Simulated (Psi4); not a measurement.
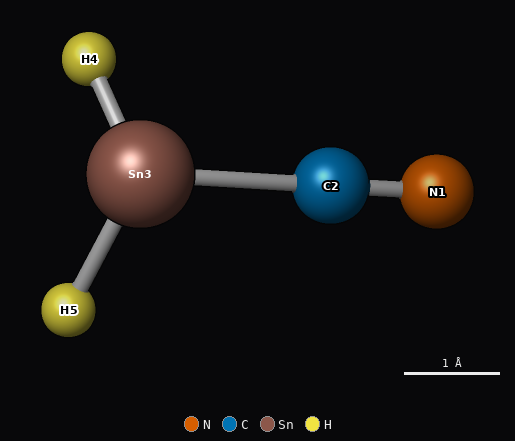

**Figure 1.** The input geometry (ball-and-stick view, seen on its broad side; atoms are numbered from 1 in the order of the input). Sticks mark near contacts. Bond lengths as drawn: C–N 1.15 Å, C–Sn 2.12 Å and H–Sn 1.45 to 1.71 Å.

## Single-point calculation of CH2NSn (part 1 of 2)

The run: single-point calculation of CH2NSn, multiplicity 2, SMILES N#[C][SnH2]. Method and program: PBE/def2-SVP, UKS, dispersion D3(BJ), core potentials def2 (Psi4 1.11).

## What the program printed
```
Psi4 1.11 release

   => Loading Basis Set <=

    Name: DEF2-SVP
    Role: ORBITAL
    Keyword: BASIS

    !!!  WARNING: ECP capability is in beta. Please check occupations closely.  !!!

         ---------------------------------------------------------
                                   SCF
                              UHF Reference
                        1 Threads,   1525 MiB Core
         ---------------------------------------------------------

  ==> Geometry <==

    Molecular point group: c1
    Full point group: C1

    Geometry (in Angstrom), charge = 0, multiplicity = 2:

       Center              X                  Y                   Z               Mass
    ------------   -----------------  -----------------  -----------------  -----------------
         N            0.713196239895    -1.603435459829     2.172479235653    14.003074004430
         C            0.385396239895    -0.919235459829     1.302879235653    12.000000000000
         SN          -0.111003760105     0.263364540171    -0.379420764347   119.902201630000
         H           -1.520385760105     0.014400540171    -0.632464764347     1.007825032230
         H            0.228396239895     1.876664540171     0.074279235653     1.007825032230

  Running in c1 symmetry.

  Rotational constants: A =      3.60635  B =      0.09841  C =      0.09698 [cm^-1]
  Rotational constants: A = 108115.75946  B =   2950.10917  C =   2907.45728 [MHz]
  Nuclear repulsion =   96.228272574828708

  Charge       = 0
  Multiplicity = 2
  Electrons    = 37
  Nalpha       = 19
  Nbeta        = 18

  ==> Algorithm <==

  SCF Algorithm Type is DF.
  DIIS enabled.
  MOM disabled.
  Fractional occupation disabled.
  Guess Type is SAD.
  Energy threshold   = 1.00e-06
  Density threshold  = 1.00e-06
  Integral threshold = 1.00e-12

  ==> Primary Basis <==

  Basis Set: DEF2-SVP
    Blend: DEF2-SVP
    Number of shells: 28
    Number of basis functions: 64
    Number of Cartesian functions: 68
    Spherical Harmonics?: true
    Max angular momentum: 2

  Core potential: DEF2-SVP
    Number of shells: 4
    Number of ECP primitives: 18
    Number of ECP core electrons: 28
    Max angular momentum: 3

   => Loading Basis Set <=

    Name: (DEF2-SVP AUX)
    Role: JKFIT
    Keyword: DF_BASIS_SCF

  ==> Integral Setup <==

  DFHelper Memory: AOs need 0.015 GiB; user supplied 1.118 GiB.
  SCF_SUBTYPE=INCORE selected. In-core MEM_DF algorithm will be used.
  Using in-core AOs.

  ==> MemDFJK: Density-Fitted J/K Matrices <==

    J tasked:                   Yes
    K tasked:                   Yes
    wK tasked:                   No
    Memory [MiB]:              1144
    Algorithm:                 Core
    Schwarz Cutoff:           1E-12
    Mask sparsity (%):       0.5371
    Fitting Condition:        1E-10

   => Auxiliary Basis Set <=

  Basis Set: (DEF2-SVP AUX)
    Blend: DEF2-UNIVERSAL-JKFIT
    Number of shells: 108
    Number of basis functions: 406
    Number of Cartesian functions: 531
    Spherical Harmonics?: true
    Max angular momentum: 5

  Minimum eigenvalue in the overlap matrix is 3.6880853042E-03.
  Reciprocal condition number of the overlap matrix is 9.0374952204E-04.
    Using symmetric orthogonalization.

  ==> Pre-Iterations <==

  SCF Guess: Superposition of Atomic Densities via on-the-fly atomic UHF (no occupation information).

   -------------------------
    Irrep   Nso     Nmo
   -------------------------
     A         64      64
   -------------------------
    Total      64      64
   -------------------------

  ==> Iterations <==

                           Total Energy        Delta E     RMS |[F,P]|

   @DF-UHF iter SAD:  -304.40811961488532   -3.04408e+02   0.00000e+00
   @DF-UHF iter   1:  -306.59495877208968   -2.18684e+00   5.03278e-03 DIIS/ADIIS
   @DF-UHF iter   2:  -306.65493846684120   -5.99797e-02   3.44883e-03 DIIS/ADIIS
   @DF-UHF iter   3:  -306.67689399883113   -2.19555e-02   8.22137e-04 DIIS/ADIIS
   @DF-UHF iter   4:  -306.67928272332955   -2.38872e-03   3.30013e-04 DIIS/ADIIS
   @DF-UHF iter   5:  -306.67977999319265   -4.97270e-04   8.77608e-05 DIIS
   @DF-UHF iter   6:  -306.67985139973433   -7.14065e-05   4.89858e-05 DIIS
   @DF-UHF iter   7:  -306.67988087037372   -2.94706e-05   3.79942e-05 DIIS
   @DF-UHF iter   8:  -306.67990919337456   -2.83230e-05   3.34889e-05 DIIS
   @DF-UHF iter   9:  -306.67994341991954   -3.42265e-05   2.91486e-05 DIIS
   @DF-UHF iter  10:  -306.67999712869539   -5.37088e-05   2.16898e-05 DIIS
   @DF-UHF iter  11:  -306.68003448145777   -3.73528e-05   1.39438e-05 DIIS
   @DF-UHF iter  12:  -306.68004357301851   -9.09156e-06   1.02870e-05 DIIS
   @DF-UHF iter  13:  -306.68004941463016   -5.84161e-06   5.97746e-06 DIIS
   @DF-UHF iter  14:  -306.68005122998818   -1.81536e-06   2.45109e-06 DIIS
   @DF-UHF iter  15:  -306.68005140415647   -1.74168e-07   1.03745e-06 DIIS
   @DF-UHF iter  16:  -306.68005141924027   -1.50838e-08   5.31264e-07 DIIS
  Energy and wave function converged.

    Wavefunction stable under totally symmetric rotations.
    Lowest totally symmetric eigenvalue: 0.030570
    Lowest UHF->UHF stability eigenvalues:
       A 0.030570

    Stability analysis over.

  ==> Post-Iterations <==

   @Spin Contamination Metric:   2.705132149E-02
   @S^2 Expected:                7.500000000E-01
   @S^2 Observed:                7.770513215E-01
   @S   Expected:                5.000000000E-01
   @S   Observed:                5.000000000E-01

    Orbital Energies [Eh]
    ---------------------

    Alpha Occupied:

       1A    -15.574834     2A    -11.250359     3A     -5.907321
       4A     -4.098365     5A     -4.095116     6A     -4.092254
       7A     -1.371542     8A     -1.365099     9A     -1.361594
      10A     -1.358128    11A     -1.357566    12A     -1.201985
      13A     -0.762137    14A     -0.600843    15A     -0.527010
      16A     -0.506657    17A     -0.485104    18A     -0.466093
      19A     -0.349940

    Alpha Virtual:

      20A      0.089700    21A      0.107632    22A      0.155769
      23A      0.200767    24A      0.215829    25A      0.225163
      26A      0.321722    27A      0.322498    28A      0.333009
      29A      0.495900    30A      0.524050    31A      0.538755
      32A      0.572160    33A      0.594120    34A      0.659553
      35A      0.784630    36A      0.792997    37A      0.879648
      38A      0.894776    39A      0.969042    40A      1.046090
      41A      1.125917    42A      1.134582    43A      1.234058
      44A      1.422680    45A      1.637346    46A      1.746695
      47A      1.772702    48A      1.862124    49A      1.918508
      50A      1.935533    51A      1.990006    52A      2.017892
      53A      2.068064    54A      2.179318    55A      2.601863
      56A      2.602856    57A      2.873410    58A      3.226854
      59A      3.230495    60A      3.703580    61A     15.001681
      62A     15.326490    63A     16.028739    64A     52.514651

    Beta Occupied:

       1A    -15.566689     2A    -11.255831     3A     -5.901720
       4A     -4.094098     5A     -4.091860     6A     -4.087676
       7A     -1.368189     8A     -1.361711     9A     -1.355358
      10A     -1.353520    11A     -1.353021    12A     -1.188336
      13A     -0.731321    14A     -0.589433    15A     -0.517309
      16A     -0.494867    17A     -0.463901    18A     -0.454183

    Beta Virtual:

      19A     -0.008638    20A      0.110850    21A      0.130467
      22A      0.177409    23A      0.213656    24A      0.227829
      25A      0.235957    26A      0.334590    27A      0.343681
      28A      0.377454    29A      0.527369    30A      0.540447
      31A      0.568120    32A      0.590226    33A      0.619159
      34A      0.670261    35A      0.776330    36A      0.786983
      37A      0.885516    38A      0.902738    39A      0.972332
      40A      1.058615    41A      1.146516    42A      1.148332
      43A      1.237590    44A      1.427102    45A      1.645483
      46A      1.752798    47A      1.779350    48A      1.862266
      49A      1.906364    50A      1.929283    51A      1.991938
      52A      2.020137    53A      2.073767    54A      2.184375
      55A      2.621566    56A      2.622511    57A      2.874536
      58A      3.234480    59A      3.235295    60A      3.708566
      61A     15.016939    62A     15.329798    63A     16.032847
      64A     52.516844

    Final Occupation by Irrep:
              A
    DOCC [    18 ]
    SOCC [     1 ]
    NA   [    19 ]
    NB   [    18 ]

  @DF-UHF Final Energy:  -306.68005141924027

   => Energetics <=

    Nuclear Repulsion Energy =             96.2282725748287078
    One-Electron Energy =                -692.8556859559868144
    Two-Electron Energy =                 289.9473619619178635
    Total Energy =                       -306.6800514192402716

  UHF NO Occupations:
  HONO-2 :   17  A 1.9971524
  HONO-1 :   18  A 1.9910971
  HONO-0 :   19  A 1.0000000
  LUNO+0 :   20  A 0.0089029
  LUNO+1 :   21  A 0.0028476
  LUNO+2 :   22  A 0.0009345
  LUNO+3 :   23  A 0.0005258

Computation Completed

Properties will be evaluated at   0.000000,   0.000000,   0.000000 [a0]

Properties computed using the SCF density matrix

 Multipole Moments:

 ------------------------------------------------------------------------------------
     Multipole            Electronic (a.u.)      Nuclear  (a.u.)        Total (a.u.)
 ------------------------------------------------------------------------------------

 L = 1.  Multiply by 2.5417464519 to convert [e a0] to [Debye]
 Dipole X            :         -7.2696831            6.7476052           -0.5220780
 Dipole Y            :         18.0196824          -17.1102909            0.9093915
 Dipole Z            :        -28.1915548           26.6813979           -1.5101569
 Magnitude           :                                                    1.8385135

 ------------------------------------------------------------------------------------

	total time  =          4 seconds =       0.07 minutes

   => Loading Basis Set <=

    Name: DEF2-SVP
    Role: ORBITAL
    Keyword: BASIS

    !!!  WARNING: ECP capability is in beta. Please check occupations closely.  !!!

   => PBE-D3(BJ): Empirical Dispersion <=

        s6 =       1.000000
        s8 =       0.787500
        a1 =       0.428900
        a2 =       4.440700

         ---------------------------------------------------------
                                   SCF
                              UKS Reference
                        1 Threads,   1525 MiB Core
         ---------------------------------------------------------

  ==> Geometry <==

    Molecular point group: c1
    Full point group: C1

    Geometry (in Angstrom), charge = 0, multiplicity = 2:

       Center              X                  Y                   Z               Mass
    ------------   -----------------  -----------------  -----------------  -----------------
         N            0.713196239895    -1.603435459829     2.172479235653    14.003074004430
         C            0.385396239895    -0.919235459829     1.302879235653    12.000000000000
         SN          -0.111003760105     0.263364540171    -0.379420764347   119.902201630000
         H           -1.520385760105     0.014400540171    -0.632464764347     1.007825032230
         H            0.228396239895     1.876664540171     0.074279235653     1.007825032230

  Running in c1 symmetry.

  Rotational constants: A =      3.60635  B =      0.09841  C =      0.09698 [cm^-1]
  Rotational constants: A = 108115.75946  B =   2950.10917  C =   2907.45728 [MHz]
  Nuclear repulsion =   96.228272574828708

  Charge       = 0
  Multiplicity = 2
  Electrons    = 37
  Nalpha       = 19
  Nbeta        = 18

  ==> Algorithm <==

  SCF Algorithm Type is DF.
  DIIS enabled.
  MOM disabled.
  Fractional occupation disabled.
  Guess Type is READ.
  Energy threshold   = 1.00e-06
  Density threshold  = 1.00e-06
  Integral threshold = 1.00e-12

  ==> Primary Basis <==
```

The Psi4 run behind this (5 atoms in its input) took 14 s of wall time on one thread of AMD EPYC 7R43 (Zen 3). The command was `psi4 -i input.in -o input.out -n 1`. The host was shared with other jobs, which can slow a run.
